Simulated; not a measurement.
## C(110) slab, H on the bottom face, stepped (132 atoms) in motion

Wanted: a short trajectory of C(110) slab, H on the bottom face, stepped (132 atoms) with its pair distributions.

Main program and level: unnamed code; Kohn-Sham DFT, PBE+D3(BJ), PAW (set soft_2), plane waves.

**1. The starting structure**

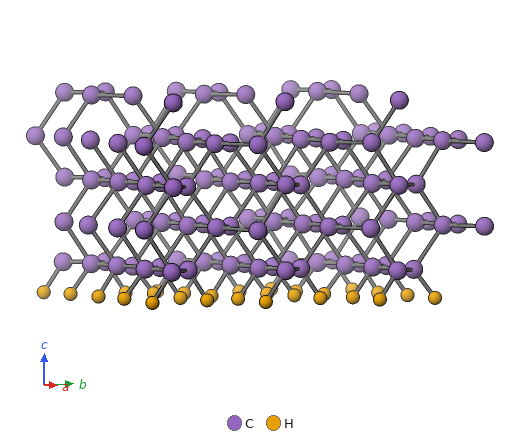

The starting structure, seen from the side, with the c axis up (carbon purple, hydrogen orange). Some periodic images of atoms are drawn too.

The cell holds 132 atoms: 108 C and 24 H. Its edges and angles: a = 10.089 Å, b = 10.701 Å, c = 15.934 Å, α = 90.0°, β = 90.0°, γ = 90.0°. It derives from C (diamond-structure). Diamond-structure C (a = 3.567 Å), (110) slab of 5 atomic planes, 4 x 3 surface cells, H on the broken bonds of the bottom face, 10 Å of vacuum; the top repeat layer removed from part of the cell (two steps); displaced by a Gaussian of 0.02 Å. Regions: slab, 108 atoms (108 C); hydrogen, 24 atoms (24 H). Vacuum lies along c.

What the set-up can't give: The main run has no spin polarisation, so any moments at edges, vacancies or dangling bonds can't form in it. Only the Γ point is sampled, in a cell whose shortest periodic width is 10 Å.

**2. Single point at the start**

A single point comes first, to see the forces before anything moves.

File input.yaml:

```yaml
crystal:
  lattice:
    - [10.089, 0.0, 0.0]
    - [0.0, 10.701, 0.0]
    - [0.0, 0.0, 15.93448]
  atoms:
    - { symbol: C, position: [0.87196, 0.17091, 0.37053] }
    - { symbol: C, position: [0.00066, 0.08152, 0.36931] }
    - { symbol: C, position: [0.99597, 0.00215, 0.44895] }
    - { symbol: C, position: [0.87532, 0.25287, 0.44927] }
    - { symbol: C, position: [0.87518, 0.16563, 0.52638] }
    - { symbol: C, position: [1.0e-05, 0.08638, 0.52766] }
    - { symbol: C, position: [0.99995, 0.00031, 0.60561] }
    - { symbol: C, position: [0.87378, 0.24838, 0.60629] }
    - { symbol: C, position: [0.00032, 0.08581, 0.68633] }
    - { symbol: C, position: [0.12707, 0.16596, 0.37165] }
    - { symbol: C, position: [0.24739, 0.08544, 0.3705] }
    - { symbol: C, position: [0.24824, 0.00488, 0.44971] }
    - { symbol: C, position: [0.12365, 0.25338, 0.44828] }
    - { symbol: C, position: [0.12511, 0.1655, 0.52836] }
    - { symbol: C, position: [0.24883, 0.08587, 0.5272] }
    - { symbol: C, position: [0.25214, 0.0017, 0.60834] }
    - { symbol: C, position: [0.12606, 0.24864, 0.60722] }
    - { symbol: C, position: [0.12351, 0.16621, 0.68903] }
    - { symbol: C, position: [0.24825, 0.08572, 0.68619] }
    - { symbol: C, position: [0.87288, 0.5008, 0.37114] }
    - { symbol: C, position: [0.99983, 0.41706, 0.37004] }
    - { symbol: C, position: [0.99867, 0.33538, 0.44534] }
    - { symbol: C, position: [0.87724, 0.5826, 0.44841] }
    - { symbol: C, position: [0.87348, 0.50076, 0.52744] }
    - { symbol: C, position: [0.99795, 0.41811, 0.53061] }
    - { symbol: C, position: [0.99698, 0.33653, 0.60607] }
    - { symbol: C, position: [0.87437, 0.58664, 0.60652] }
    - { symbol: C, position: [0.9993, 0.41456, 0.68609] }
    - { symbol: C, position: [0.37422, 0.16702, 0.36792] }
    - { symbol: C, position: [0.49886, 0.08114, 0.37166] }
    - { symbol: C, position: [0.49842, 0.99658, 0.44843] }
    - { symbol: C, position: [0.37267, 0.2531, 0.449] }
    [... 94 atom lines left out ...]
    - { symbol: H, position: [0.62863, 0.5604, 0.31571] }
    - { symbol: H, position: [0.7508, 0.35621, 0.31312] }
    - { symbol: H, position: [0.37406, 0.88824, 0.31326] }
    - { symbol: H, position: [0.49747, 0.69003, 0.31447] }
    - { symbol: H, position: [0.62245, 0.89497, 0.31342] }
    - { symbol: H, position: [0.75212, 0.69333, 0.31347] }
kpoints:
  mp_grid: { grid: [1, 1, 1] }
hamiltonian:
  xc: pbe
  dispersion: d3bj
scf:
  occupations: { method: gaussian, width: 0.05 }
output:
  forces: true
```

On the command line:

```bash
$ dft run input.yaml --threads 4 --pin off --max-ram 8192MiB --backend cpu --events-out ev --progress --plain --runs-dir out
```

Numbers of over 12 decimals in the logs are rounded to 6 here.

The log of the run:

```text
Engine: dft, aarch64-unknown-linux-gnu
Pseudopotentials: kind: paw
Pseudopotential: C, paw, valence charge 4, recommended cutoff 420 eV (normal), C.paw
Pseudopotential: H, paw, valence charge 1, recommended cutoff 420 eV (normal), H.paw
[... 5 lines on functional and potentials left out ...]
Crystal: 132 atoms, lattice volume = 1720.325 Å³
Basis set: ecut = 420 eV, 33671 PW (Γ), exchange–correlation on 144×144×216 points (8 copies of the dense FFT grid, shifted against one another)
Bands: 360, of which v1, the nominal top of the filled ones, is band 228 counted from 1 (227 counted from 0)
Symmetry: 1 space group operations
Space group: P1 (ITA 1), of the structure as read, at distance tolerance 1.2e-4 Å
k-points: 1
[... 5 lines on functional and potentials left out ...]
Initial density: superposition of atomic densities (neutral atoms: chi_scale 0, normalization atom), corrected by the library's trained network
Initial wavefunctions: pseudopotential atomic-orbital guess
Functional: x = pbe(κ = 0.804, μ = 0.219515), c = pbe(β = 0.066725)
SCF iter   1: F=—  HF=-27436.812377 eV  |F-HF|=—  |Δ(HF+E_count)|=         —  Δρ=1.60e-2  dr2=3.03e1  ethr=1.77e-3  ⟨swp⟩=7.0  Hψ=1875  notcnv=0  defer=107
preconditioner: auto → LDOS  [metal: Δε(μ)=0.020 eV  Ē_g=15.167 eV  σ=0.050 eV  W_gap=0.22  n_scr=302 (ndim 8)  ℏωp=19.1 eV  f_vac=0.491  D(μ)=56.71/eV (n_scr^D=410)  β→1.0]
SCF iter   2: F=—  HF=-27435.271342 eV  |F-HF|=—  |Δ(HF+E_count)|=    1.54e0  Δρ=8.81e-3  dr2=3.63e0  ethr=1.77e-3  ⟨swp⟩=2.0  Hψ=425  notcnv=0  defer=124
SCF iter   3: F=—  HF=-27434.915287 eV  |F-HF|=—  |Δ(HF+E_count)|=   3.56e-1  Δρ=5.12e-3  dr2=1.32e0  ethr=7.97e-4  ⟨swp⟩=2.0  Hψ=397  notcnv=0  defer=124
SCF iter   4: F=—  HF=-27434.804265 eV  |F-HF|=—  |Δ(HF+E_count)|=   1.11e-1  Δρ=3.02e-3  dr2=5.37e-1  ethr=2.89e-4  ⟨swp⟩=2.0  Hψ=466  notcnv=0  defer=28
automatic band count: iteration 4 solves 264 bands in place of 360: the levels show a gap, and the empty bands left out lie too high to hold charge; the band table lists the bands solved (type scf.n_extra_bands for more)
SCF iter   5: F=—  HF=-27434.740988 eV  |F-HF|=—  |Δ(HF+E_count)|=   6.33e-2  Δρ=1.97e-3  dr2=1.93e-1  ethr=1.18e-4  ⟨swp⟩=2.0  Hψ=366  notcnv=0  defer=28
SCF iter   6: F=—  HF=-27434.723572 eV  |F-HF|=—  |Δ(HF+E_count)|=   1.74e-2  Δρ=1.25e-3  dr2=5.79e-2  ethr=4.24e-5  ⟨swp⟩=2.0  Hψ=336  notcnv=0  defer=28
SCF iter   7: F=—  HF=-27434.719889 eV  |F-HF|=—  |Δ(HF+E_count)|=   3.68e-3  Δρ=6.98e-4  dr2=1.37e-2  ethr=1.27e-5  ⟨swp⟩=2.0  Hψ=427  notcnv=0  defer=28
SCF iter   8: F=—  HF=-27434.718947 eV  |F-HF|=—  |Δ(HF+E_count)|=   9.43e-4  Δρ=4.14e-4  dr2=4.92e-3  ethr=3.01e-6  ⟨swp⟩=2.0  Hψ=485  notcnv=0  defer=28
SCF iter   9: F=—  HF=-27434.718675 eV  |F-HF|=—  |Δ(HF+E_count)|=   2.72e-4  Δρ=2.11e-4  dr2=1.19e-3  ethr=1.08e-6  ⟨swp⟩=2.0  Hψ=361  notcnv=0  defer=28
SCF iter  10: F=—  HF=-27434.718664 eV  |F-HF|=—  |Δ(HF+E_count)|=   1.02e-5  Δρ=1.19e-4  dr2=3.55e-4  ethr=2.61e-7  ⟨swp⟩=2.0  Hψ=392  notcnv=0  defer=28
SCF iter  11: F=—  HF=-27434.718681 eV  |F-HF|=—  |Δ(HF+E_count)|=   1.62e-5  Δρ=8.14e-5  dr2=1.77e-4  ethr=7.79e-8  ⟨swp⟩=2.0  Hψ=447  notcnv=0  defer=28
SCF iter  12: F=—  HF=-27434.718630 eV  |F-HF|=—  |Δ(HF+E_count)|=   5.08e-5  Δρ=4.99e-5  dr2=7.48e-5  ethr=3.87e-8  ⟨swp⟩=2.0  Hψ=391  notcnv=0  defer=28
SCF iter  13: F=—  HF=-27434.721505 eV  |F-HF|=—  |Δ(HF+E_count)|=   2.88e-3  Δρ=2.96e-5  dr2=2.99e-5  ethr=1.64e-8  ⟨swp⟩=2.0  Hψ=332  notcnv=0  defer=28
SCF iter  14: F=—  HF=-27434.721510 eV  |F-HF|=—  |Δ(HF+E_count)|=   5.11e-6  Δρ=1.88e-5  dr2=1.18e-5  ethr=6.55e-9  ⟨swp⟩=2.0  Hψ=260  notcnv=0  defer=28
SCF iter  15: F=—  HF=-27434.721513 eV  |F-HF|=—  |Δ(HF+E_count)|=   2.44e-6  Δρ=1.28e-5  dr2=5.52e-6  ethr=2.60e-9  ⟨swp⟩=2.0  Hψ=332  notcnv=0  defer=28
SCF iter  16: F=—  HF=-27434.721512 eV  |F-HF|=—  |Δ(HF+E_count)|=   4.39e-7  Δρ=7.61e-6  dr2=1.93e-6  ethr=1.21e-9  ⟨swp⟩=2.0  Hψ=334  notcnv=0  defer=28
SCF iter  17: F=—  HF=-27434.721514 eV  |F-HF|=—  |Δ(HF+E_count)|=   1.61e-6  Δρ=4.79e-6  dr2=8.03e-7  ethr=4.23e-10  ⟨swp⟩=2.0  Hψ=426  notcnv=0  defer=28
SCF iter  18: F=—  HF=-27434.721514 eV  |F-HF|=—  |Δ(HF+E_count)|=   3.00e-7  Δρ=3.07e-6  dr2=3.28e-7  ethr=1.76e-10  ⟨swp⟩=2.0  Hψ=427  notcnv=0  defer=28
SCF iter  19: F=—  HF=-27434.721514 eV  |F-HF|=—  |Δ(HF+E_count)|=   1.16e-8  Δρ=1.74e-6  dr2=1.00e-7  ethr=7.20e-11  ⟨swp⟩=2.0  Hψ=324  notcnv=0  defer=28
SCF iter  20: F=-27434.721514 eV  HF=-27434.721514 eV  |F-HF|=1.46e-8  |Δ(HF+E_count)|=   6.13e-8  Δρ=9.97e-7  dr2=2.94e-8  ethr=2.19e-11  ⟨swp⟩=3.0  Hψ=720  notcnv=0
SCF 1 converged in 20 iterations: F = -27434.721514 eV  dr2 = 2.94e-8
  greatest PAW one-centre occupation: 0.669 electrons in one spin orbital (limit 2), on the C atom at site 27 (counted from 0), in its partial waves of l = 0
SCF converged after 20 iterations
Free energy (F): -27434.721514 eV
Harris-Foulkes:  -27434.721514 eV  (|F-HF|=1.46e-8)
Internal energy: -27434.645702 eV  (E = F + TS)
E sigma→0 (E₀):  -27434.683608 eV
Entropy (-TS):   -0.075812 eV (-0.574 meV/atom)
Fermi energy:    2.349551 eV
--- Per-component energies (eV) ---
  E_band       = -2973.566778
  E_kinetic    = 10114.576007
  E_local      = -181848.349192  (includes V_loc(G=0)·N_el)
  E_nonlocal   = 2924.988225
  E_hartree    = 86637.848294
  E_xc         = -5412.601993
  E_vxc        = -6721.646394  (∫ρ·V_xc dr)
  E_paw        = -10715.746407  (= ΣΔE_a)
  E_vpaw       = -718.790343  (= ΣTr[D̂ρ^β])
  E_aug_tail   = -0.032464  (compensation charges beyond the density's cutoff)
  E_ewald      = 70881.580262
  E_disp       = -16.908434  (pairwise vdW)
  E_smearing   = -0.075812  (= −TS)
  E_closure    = -0.000000  (closes the sum)
  Σ components = -27434.721514   (vs F -27434.721514, Δ=0.00e0)
--- Forces (eV/Å), atoms counted from 1 ---
  atom   1  C      1.21912653    -2.84051409     0.08870857
  atom   2  C     -0.66263911     2.72701310     1.08216123
  atom   3  C      1.54451713    -0.86605558    -0.35894083
  atom   4  C     -0.29617042    -0.18916833    -0.84470683
  atom   5  C      0.03045693     1.07853051     1.39389446
  atom   6  C     -0.11193431    -0.54960116    -0.37798212
  atom   7  C     -1.23133556    -0.59643211     2.26528464
  atom   8  C      0.65861082     2.18205191    -0.75066054
  atom   9  C      2.65014566     2.93462016    -1.95884977
  atom  10  C     -1.63847803     0.01322905    -1.33088357
  atom  11  C      1.31258205     0.39477719    -0.19842733
  atom  12  C      0.49483018    -2.15372373    -0.36929888
  atom  13  C      0.75608993    -0.93983922     0.17833883
  atom  14  C     -0.67091931     1.11929296    -0.26400521
[...]
atom 131  H      0.20101656    -0.65830997     0.37776868
  atom 132  H     -0.26671125     0.12275726    -0.15329267
  max |Σ_I F_I| component: 6.67e-5 eV/Å
```

The job ended after 39 s (4 threads of Arm Neoverse N1, shared host; peak memory 1.9 GiB).

The column dr2 measures how far the density is from self-consistency, as an energy; F and HF (Harris–Foulkes) agree once it is small.

The run gave:

```
free energy            : -27434.7215 eV
free energy per atom   : -207.8388 eV/atom
SCF cycles             : 20
r.m.s. force component : 1.462 eV/Å
longest force          : 6.579 eV/Å
Fermi energy           : 2.35 eV
```

The r.m.s. force component of 1.5 eV/Å sets the starting point.

Neighbours are counted within 1.85 Å (C-C), 1.34 Å (C-H).

Length of the force by element and coordination:

```tsv
element	coordination	atoms	mean length of the force (eV/Å)	spread	least	most
C	all	108	2.38	1.41	0.233	6.58
C	2	6	4.85	0.291	4.41	5.33
C	3	18	3.91	1.66	1.17	6.58
C	4	84	1.87	0.867	0.233	5.40
H	all	24	0.810	0.589	0.159	2.83
```

(Part 1 of 3 ends here.)

[Logs are printed without paths, hosts, clocks, repeated set-up lines and the standing remarks that a program may print on its own settings, such as how far it seeks lower states.]

[Hosts, paths, dates, database ids (printed as entryN), source tags and the programs' standing remarks are cut or masked in the printed files.]
